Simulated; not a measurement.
Single-point calculation of SbAsSe$_{4}$

The run: single-point calculation of SbAsSe$_{4}$ (P4/mmm, 6 atoms in the cell). Method and program: DFT, r2SCAN+rVV10, plane waves, PAW, no spin polarisation.

The structure was built on a prototype by a generator; it need not be a known phase. The geometry comes from this level: r2scan-rvv10. Figures and captions count atoms from 1; the log counts them from 0 in places.

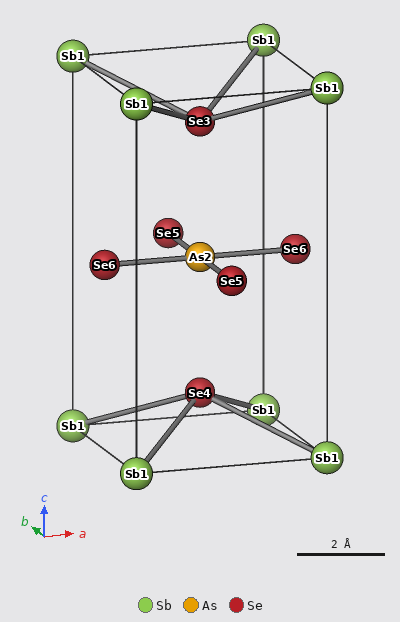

**Figure 1.** The structure as given in the input (ball-and-stick view of the cell of the calculation, seen slightly off an axis; atoms are numbered from 1 in the order of the input). An atom can appear more than once, as a periodic image.

**Key numbers**

```tsv
quantity	value
outcome	converged
space group (tolerance 0.01 Å)	P4/mmm (123)
electrons treated	94
free energy	−33263.2761 eV
Fermi energy	5.410 eV
band gap	none (metallic)
pressure	0.01 GPa
largest force (length of the vector)	0.007 eV/Å
hardware	2 threads of Arm Neoverse V2, 24 GiB of memory available, shared host
wall time	30 s (CPU time 59 s)
peak memory	1.1 GiB
```

**Input file**
```yaml
crystal:
  lattice:
    - [4.6481428262, 0.0, 0.0]
    - [0.0, 4.6481428262, 0.0]
    - [0.0, 0.0, 8.8349151238]
  atoms:
    - { symbol: Sb, position: [0.0, 0.0, 0.0] }
    - { symbol: As, position: [0.5, 0.5, 0.5] }
    - { symbol: Se, position: [0.5, 0.5, 0.8667445134] }
    - { symbol: Se, position: [0.5, 0.5, 0.1332554866] }
    - { symbol: Se, position: [0.5, 0.0, 0.5] }
    - { symbol: Se, position: [0.0, 0.5, 0.5] }
kpoints:
  mp_grid: { grid: [6, 6, 4] }
  band_path:
    path:
      - [0.0, 0.0, 0.0]
      - [0.0, 0.5, 0.0]
      - [0.5, 0.5, 0.0]
      - [0.0, 0.0, 0.5]
      - [0.0, 0.5, 0.5]
      - [0.5, 0.5, 0.5]
    npoints: 1
hamiltonian:
  xc: r2scan
  dispersion: rvv10
scf:
  occupations: { method: fermi_dirac, width: 0.03 }
  n_extra_bands: 5
output:
  forces: true
  stress: true
  eigenvalues: true
```

Run as:
```bash
dft run input.yaml --threads 2 --pin off --max-ram 2211MiB --backend cpu --events-out ev --progress --plain --runs-dir out
```

**Output**
```
scf.n_extra_bands = 5 over 47 filled bands (N_el = 94.0): the run solves 52 bands
Engine: dft, aarch64-unknown-linux-gnu
Pseudopotentials: kind: paw
Pseudopotential: Sb, paw, valence charge 15, recommended cutoff 500 eV (meta_gga), Sb.paw
Pseudopotential: As, paw, valence charge 15, recommended cutoff 500 eV (meta_gga), As.paw
Pseudopotential: Se, paw, valence charge 16, recommended cutoff 500 eV (meta_gga), Se.paw
Functional definition: r2SCAN+rVV10
  parameter k0 = 0.174
  parameter k1 = 0.065
  parameter a1 = 4.9479
  exchange = r2scan_x(k0 = k0, k1 = k1, a1 = a1)
  correlation = r2scan_c + rvv10(11.95, 0.0093)
Crystal: 6 atoms, lattice volume = 190.880 Å³
Basis set: ecut = 500 eV, 4821 PW (Γ), exchange–correlation on 160×160×300 points (64 copies of the dense FFT grid, shifted against one another)
Bands: 52, of which v1, the nominal top of the filled ones, is band 47 counted from 1 (46 counted from 0)
Symmetry: 16 space group operations
Space group: P4/mmm (ITA 123), of the structure as read, at distance tolerance 5.8e-5 Å
k-points: 30 of 144
Non-local potential: Sb, projectors of the file, l = 0: 2, l = 1: 2, l = 2: 2, l = 3: 2
Non-local potential: As, projectors of the file, l = 0: 2, l = 1: 2, l = 2: 3, l = 3: 1
Non-local potential: Se, projectors of the file, l = 0: 2, l = 1: 2, l = 2: 3, l = 3: 1
PAW form: soft (Blöchl's): semilocal exchange-correlation on the pseudo side does not see the compensation charge
rVV10 density: all electrons in the spheres
PAW frozen core: Sb, regenerated for the run's functional (the file was generated under x = pbe(κ = 0.804, μ = 0.2195149727645171), c = pbe(β = 0.06672455060314922))
PAW frozen core: As, regenerated for the run's functional (the file was generated under x = pbe(κ = 0.804, μ = 0.2195149727645171), c = pbe(β = 0.06672455060314922))
PAW frozen core: Se, regenerated for the run's functional (the file was generated under x = pbe(κ = 0.804, μ = 0.2195149727645171), c = pbe(β = 0.06672455060314922))
PAW one-centre angular grid: Sb, 590 points (default); XC on 160 Gauss nodes
PAW one-centre angular grid: As, 590 points (default); XC on 160 Gauss nodes
PAW one-centre angular grid: Se, 590 points (default); XC on 160 Gauss nodes
Initial density: superposition of atomic densities (neutral atoms: chi_scale 0, normalization atom), corrected by the library's trained network
Initial wavefunctions: pseudopotential atomic-orbital guess
Functional: x = r2scan, c = r2scan + rvv10(b = 11.95, C = 0.0093); τ floored in thin density (d = 2e-4 eV/Å³)
SCF iter   1: F=—  HF=-33263.301760 eV  |F-HF|=—  |Δ(HF+E_count)|=         —  Δρ=9.28e-3  dr2=5.65e-1  dr2_τ=1.90e-2  ethr=1.77e-3  ⟨swp⟩=7.7  Hψ=6105  notcnv=0
preconditioner: auto → LDOS  [metal: Δε(μ)=0.038 eV  Ē_g=7.452 eV  σ=0.030 eV  W_gap=0.29  n_scr=46 (ndim 8)  ℏωp=15.7 eV  f_vac=0.142  D(μ)=4.62/eV (n_scr^D=36)  β→1.0]
SCF iter   2: F=—  HF=-33263.298835 eV  |F-HF|=—  |Δ(HF+E_count)|=   2.92e-3  Δρ=5.08e-3  dr2=1.12e-1  dr2_τ=5.27e-3  ethr=6.01e-4  ⟨swp⟩=3.0  Hψ=2450  notcnv=0  defer=3
SCF iter   3: F=—  HF=-33263.277665 eV  |F-HF|=—  |Δ(HF+E_count)|=   2.12e-2  Δρ=1.80e-3  dr2=2.58e-2  dr2_τ=1.98e-4  ethr=1.19e-4  ⟨swp⟩=3.0  Hψ=3192  notcnv=0  defer=3
SCF iter   4: F=—  HF=-33263.276115 eV  |F-HF|=—  |Δ(HF+E_count)|=   1.55e-3  Δρ=5.28e-4  dr2=1.75e-3  dr2_τ=9.75e-6  ethr=2.75e-5  ⟨swp⟩=2.0  Hψ=1700  notcnv=0  defer=3
SCF iter   5: F=—  HF=-33263.276044 eV  |F-HF|=—  |Δ(HF+E_count)|=   7.15e-5  Δρ=1.22e-4  dr2=6.06e-5  dr2_τ=5.59e-7  ethr=1.86e-6  ⟨swp⟩=1.4  Hψ=1584  notcnv=0  defer=3
SCF iter   6: F=—  HF=-33263.276108 eV  |F-HF|=—  |Δ(HF+E_count)|=   6.45e-5  Δρ=4.17e-5  dr2=8.50e-6  dr2_τ=1.32e-7  ethr=6.44e-8  ⟨swp⟩=2.5  Hψ=2594  notcnv=0  defer=3
SCF iter   7: F=—  HF=-33263.276111 eV  |F-HF|=—  |Δ(HF+E_count)|=   2.79e-6  Δρ=1.06e-5  dr2=3.12e-7  dr2_τ=5.15e-9  ethr=9.04e-9  ⟨swp⟩=2.0  Hψ=2365  notcnv=0  defer=3
SCF iter   8: F=-33263.276111 eV  HF=-33263.276111 eV  |F-HF|=1.37e-9  |Δ(HF+E_count)|=   2.36e-7  Δρ=4.26e-6  dr2=3.06e-8  dr2_τ=8.56e-10  ethr=1.06e-10  ⟨swp⟩=6.0  Hψ=5867  notcnv=0
SCF 1 converged in 8 iterations: F = -33263.276111 eV  dr2 = 3.06e-8
  greatest PAW one-centre occupation: 1.000 electrons in one spin orbital (limit 2), on the Se atom at site 4 (counted from 0), in its partial waves of l = 2
```

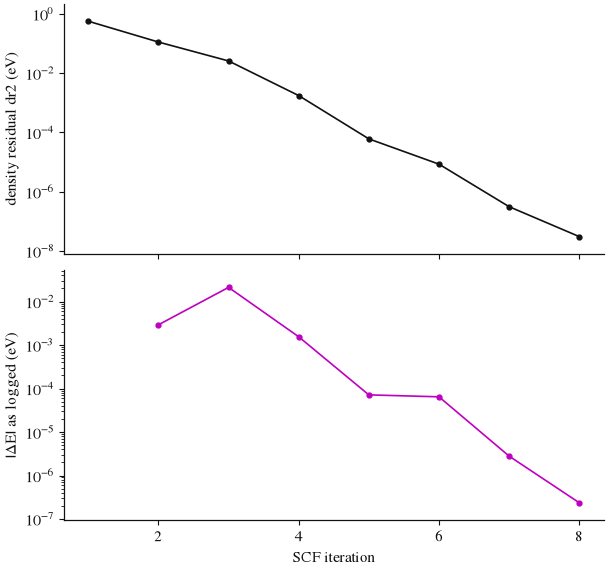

**Figure 2.** Convergence of the self-consistent field: density residual dr2 and size of the energy change against the SCF iteration. The residual falls at every step.

```
NSCF: frozen V_eff on 6 k-points
SCF converged after 8 iterations
Free energy (F): -33263.276111 eV
Harris-Foulkes:  -33263.276111 eV  (|F-HF|=1.37e-9)
Internal energy: -33263.261409 eV  (E = F + TS)
E sigma→0 (E₀):  -33263.268760 eV
Entropy (-TS):   -0.014703 eV (-2.450 meV/atom)
Fermi energy:    5.409584 eV
--- Per-component energies (eV) ---
  E_band       = -2316.995627
  E_kinetic    = 774.337502
  E_local      = -15757.152843  (includes V_loc(G=0)·N_el)
  E_nonlocal   = -2686.120503
  E_hartree    = 7689.200746
  E_xc         = -579.251312
  E_vxc        = -599.959836  (∫ρ·V_xc dr)
  E_paw        = -14149.699809  (= ΣΔE_a)
  E_vpaw       = 540.314598  (= ΣTr[D̂ρ^β])
  E_aug_tail   = -0.000843  (compensation charges beyond the density's cutoff)
  E_vtau       = 33.181920  (kinetic-family band-sum trace: ∫τ·v_τ [+ j·A + Jᵃ·Aᵃ] dr)
  E_ewald      = -8546.563894
  E_core_change = -8.010452  (= ΣΔE_core)
  E_smearing   = -0.014703  (= −TS)
  E_closure    = 0.000000  (closes the sum)
  Σ components = -33263.276111   (vs F -33263.276111, Δ=0.00e0)
--- Forces (eV/Å), atoms counted from 1 ---
  atom   1  Sb    -0.00000000     0.00000000     0.00000000
  atom   2  As    -0.00000000     0.00000000     0.00000000
  atom   3  Se     0.00000000     0.00000000    -0.00669378
  atom   4  Se     0.00000000     0.00000000     0.00669378
  atom   5  Se     0.00000000     0.00000000     0.00000000
  atom   6  Se     0.00000000     0.00000000     0.00000000
  max |Σ_I F_I| component: 9.91e-30 eV/Å
--- Stress (GPa, compression-positive) ---
        0.006365       0.000000       0.000000
        0.000000       0.006365       0.000000
        0.000000       0.000000       0.021059
  P = ⅓ Tr σ = 0.0113 GPa (0.113 kbar)
--- Band table (eV; the first three rows and the last of 30) ---
  k-point 0: bands = ["-43.3831", "-43.2953", "-43.2953", "-43.2906", "-43.2665", "-43.2665", "-43.1929", "-43.1895", "-43.1377", "-43.1376", "-43.1349", "-43.1347", "-43.1236", "-43.1157", "-43.1029", "-43.1029", "-42.9398", "-42.9391", "-42.9391", "-42.9374", "-31.9991", "-31.9505", "-31.9278", "-31.9175", "-31.9175", "-25.0648", "-25.0591", "-25.0203", "-25.0203", "-25.0145", "-10.9448", "-9.2636", "-6.8846", "-6.1413", "-3.2968", "-1.8701", "-1.8701", "-1.8697", "0.9528", "1.4145", "2.1219", "2.1219", "4.6499", "4.9376", "4.9570", "4.9570", "5.0135", "5.0135", "7.1688", "7.1688", "7.2230", "9.4806"]
  k-point 1: bands = ["-43.3831", "-43.2953", "-43.2953", "-43.2906", "-43.2665", "-43.2665", "-43.1929", "-43.1895", "-43.1377", "-43.1376", "-43.1349", "-43.1347", "-43.1236", "-43.1157", "-43.1029", "-43.1029", "-42.9398", "-42.9391", "-42.9391", "-42.9374", "-31.9991", "-31.9505", "-31.9278", "-31.9175", "-31.9175", "-25.0648", "-25.0591", "-25.0203", "-25.0203", "-25.0145", "-10.9409", "-9.2782", "-6.8846", "-6.1086", "-3.2944", "-1.8695", "-1.8695", "-1.8499", "0.2853", "2.1117", "2.1117", "2.2126", "4.6476", "4.9473", "4.9473", "4.9920", "5.0580", "5.0580", "7.1600", "7.1600", "7.1730", "8.6845"]
  k-point 2: bands = ["-43.3831", "-43.2953", "-43.2953", "-43.2906", "-43.2665", "-43.2665", "-43.1929", "-43.1895", "-43.1377", "-43.1376", "-43.1349", "-43.1347", "-43.1236", "-43.1157", "-43.1029", "-43.1029", "-42.9398", "-42.9391", "-42.9391", "-42.9374", "-31.9991", "-31.9505", "-31.9278", "-31.9175", "-31.9175", "-25.0648", "-25.0591", "-25.0203", "-25.0203", "-25.0145", "-10.9370", "-9.2928", "-6.8846", "-6.0757", "-3.2920", "-1.8689", "-1.8689", "-1.8255", "-0.0579", "2.1016", "2.1016", "2.7095", "4.6453", "4.9431", "4.9431", "5.0204", "5.0975", "5.0975", "7.1508", "7.1508", "7.5078", "7.6583"]
  k-point 29: bands = ["-43.3831", "-43.2953", "-43.2953", "-43.2906", "-43.2665", "-43.2665", "-43.1898", "-43.1898", "-43.1377", "-43.1376", "-43.1349", "-43.1347", "-43.1196", "-43.1196", "-43.1035", "-43.1021", "-42.9397", "-42.9385", "-42.9385", "-42.9385", "-32.0015", "-31.9514", "-31.9286", "-31.9179", "-31.9179", "-25.0629", "-25.0601", "-25.0205", "-25.0205", "-25.0137", "-9.0694", "-8.4412", "-8.4412", "-8.1762", "-5.8792", "-3.3780", "0.7972", "0.9615", "0.9615", "1.2461", "3.5981", "3.5981", "4.1870", "4.3661", "4.3661", "4.6869", "5.0998", "6.8176", "6.8818", "6.8818", "7.4966", "7.5537"]
```

**File bands.tsv**
```
# k_distance	band_0	band_1	band_2	band_3	band_4	band_5	band_6	band_7	band_8	band_9	band_10	band_11	band_12	band_13	band_14	band_15	band_16	band_17	band_18	band_19	band_20	band_21	band_22	band_23	band_24	band_25	band_26	band_27	band_28	band_29	band_30	band_31	band_32	band_33	band_34	band_35	band_36	band_37	band_38	band_39	band_40	band_41	band_42	band_43	band_44	band_45	band_46	band_47	band_48	band_49	band_50	band_51
# fermi_ev = 5.409584
# lock_threshold_ev = 1e-6
# [0, 0, 0] at k_distance = 0.000000
# [0, 0.5, 0] at k_distance = 0.675881
# [0.5, 0.5, 0] at k_distance = 1.351763
# [0, 0, 0.5] at k_distance = 2.371603
# [0, 0.5, 0.5] at k_distance = 3.047484
# [0.5, 0.5, 0.5] at k_distance = 3.723365
# levels_relative_to = fermi_ev
# free_energy_ev = -33263.276111
# largest_residual_norms_ev = 3.255e-4 1.947e-4 2.404e-4 1.607e-4 2.042e-4 2.390e-4 2.027e-4 2.118e-4 3.840e-4 2.476e-4 2.472e-4 3.081e-4 5.844e-4 2.916e-4 2.116e-4 2.327e-4 3.618e-4 3.264e-4 3.544e-4 2.104e-4 7.783e-4 5.728e-4 4.987e-4 5.207e-4 5.446e-4 7.230e-4 7.296e-4 8.246e-4 7.553e-4 6.604e-4 8.537e-4 5.755e-4 1.184e-3 1.097e-3 1.033e-3 1.313e-3 2.544e-3 1.353e-3 1.738e-3 9.804e-4 1.109e-3 2.086e-3 1.559e-3 1.317e-3 1.810e-3 1.486e-3 1.183e-3 1.470e-3 1.053e-3 1.949e-3 2.654e-3 1.995e-3
0.000000	-48.792687	-48.704885	-48.704885	-48.700156	-48.676086	-48.676086	-48.602455	-48.599039	-48.547306	-48.547170	-48.544473	-48.544315	-48.533188	-48.525300	-48.512519	-48.512519	-48.349342	-48.348656	-48.348656	-48.346989	-37.408652	-37.360074	-37.337378	-37.327050	-37.327050	-30.474402	-30.468726	-30.429859	-30.429859	-30.424064	-16.354427	-14.673191	-12.294151	-11.550930	-8.706412	-7.279699	-7.279699	-7.279305	-4.456797	-3.995040	-3.287725	-3.287725	-0.759686	-0.472024	-0.452595	-0.452595	-0.396075	-0.396075	1.759258	1.759258	1.813400	4.071065
0.675881	-48.792682	-48.704891	-48.704885	-48.700150	-48.676088	-48.676086	-48.600741	-48.599321	-48.547287	-48.547174	-48.544457	-48.544320	-48.529252	-48.529150	-48.512517	-48.512420	-48.348662	-48.348657	-48.348162	-48.348149	-37.409885	-37.360556	-37.337779	-37.327524	-37.327054	-30.473460	-30.469137	-30.430183	-30.429817	-30.423654	-15.472003	-14.516134	-13.934645	-11.467623	-9.475558	-9.193891	-6.966624	-3.996504	-3.630544	-2.781380	-2.597948	-2.270912	-1.889195	-1.843155	-1.265926	-0.727803	-0.266692	-0.027735	0.823449	0.984734	1.667526	1.921081
1.351763	-48.792676	-48.704890	-48.704890	-48.700144	-48.676088	-48.676088	-48.599350	-48.599350	-48.547267	-48.547180	-48.544441	-48.544324	-48.529139	-48.529139	-48.513131	-48.511709	-48.349237	-48.348127	-48.348127	-48.348083	-37.411097	-37.361033	-37.338192	-37.327522	-37.327522	-30.472493	-30.469689	-30.430131	-30.430131	-30.423297	-14.520804	-13.850836	-13.850836	-13.482356	-11.406795	-8.788193	-4.389582	-4.389582	-4.150250	-3.914367	-2.262724	-2.262724	-2.177248	-1.222616	-0.491742	-0.491742	-0.383044	1.408009	1.442629	1.442629	2.112268	2.112268
2.371603	-48.792687	-48.704885	-48.704885	-48.700158	-48.676086	-48.676086	-48.602455	-48.599039	-48.547306	-48.547170	-48.544473	-48.544315	-48.533188	-48.525301	-48.512519	-48.512519	-48.349342	-48.348656	-48.348656	-48.346989	-37.408654	-37.360074	-37.337382	-37.327051	-37.327051	-30.474402	-30.468727	-30.429859	-30.429859	-30.424065	-16.346569	-14.702356	-12.294145	-11.485280	-8.701553	-7.278486	-7.278486	-7.235070	-5.467484	-3.308014	-3.308014	-2.700044	-0.764278	-0.466453	-0.466453	-0.389149	-0.312102	-0.312102	1.741258	1.741258	2.098219	2.248694
3.047484	-48.792681	-48.704891	-48.704885	-48.700151	-48.676088	-48.676086	-48.600741	-48.599321	-48.547286	-48.547174	-48.544457	-48.544320	-48.529252	-48.529150	-48.512517	-48.512420	-48.348662	-48.348657	-48.348162	-48.348149	-37.409884	-37.360554	-37.337779	-37.327523	-37.327051	-30.473459	-30.469137	-30.430182	-30.429817	-30.423654	-15.450784	-14.560620	-13.934462	-11.418238	-9.432501	-9.197104	-6.965633	-5.033234	-2.633315	-2.621712	-2.319289	-2.278207	-1.840244	-1.787749	-1.592729	-0.693199	-0.206415	-0.036431	0.858841	1.439395	1.543406	2.052601
3.723365	-48.792676	-48.704890	-48.704890	-48.700145	-48.676088	-48.676088	-48.599350	-48.599350	-48.547267	-48.547180	-48.544441	-48.544324	-48.529139	-48.529139	-48.513131	-48.511709	-48.349237	-48.348127	-48.348127	-48.348084	-37.411097	-37.361033	-37.338193	-37.327523	-37.327523	-30.472493	-30.469689	-30.430132	-30.430132	-30.423297	-14.478989	-13.850765	-13.850765	-13.585750	-11.288784	-8.787614	-4.612351	-4.448096	-4.448096	-4.163469	-1.811511	-1.811511	-1.222603	-1.043496	-1.043496	-0.722706	-0.309765	1.408019	1.472170	1.472170	2.086999	2.144099
```
